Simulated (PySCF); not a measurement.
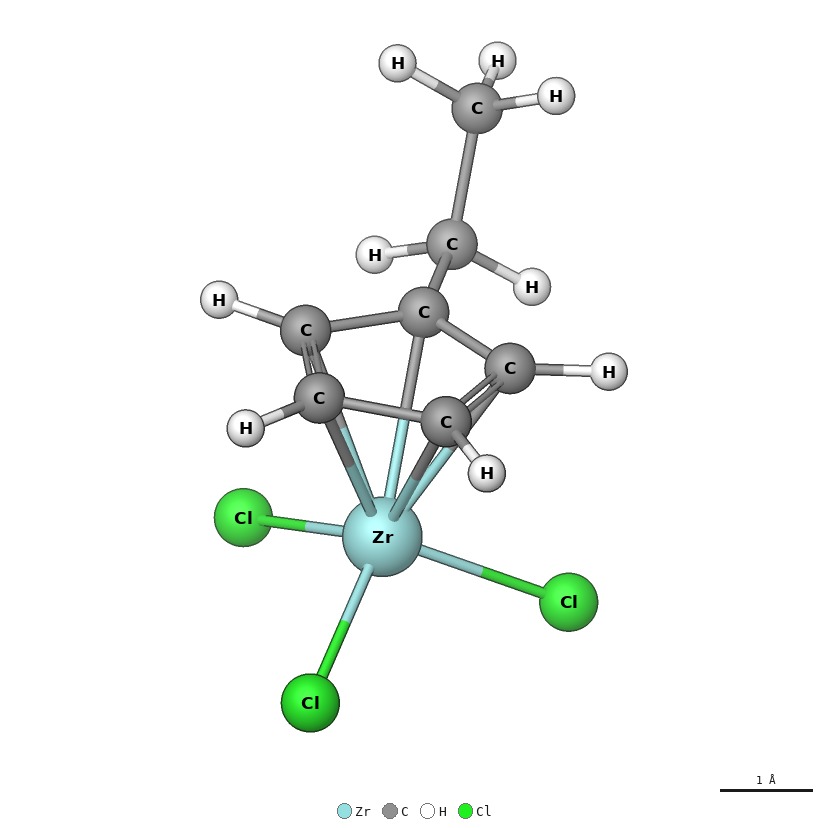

Source: calculation with PySCF.

A ball-and-stick model of a molecule. Double and triple bonds are drawn as two and three sticks.

The species is neutral and a spin singlet.

Description:

Formula C₇H₉Cl₃Zr. Its SMILES string is `CC[c-]12->[Zr+]345([Cl])([Cl])([Cl])<-[cH]([cH]->3[cH]->41)[cH]->52`. Coordination, clear cases only: 2 C tetrahedral.

The PBE0-D3(BJ)/def2-SVP geometry optimisation behind this (20 atoms in its input) needed 6.2 min of wall time on one thread of Arm Neoverse V2, with a peak memory of 1.4 GiB. The host was shared, so the time is rough.
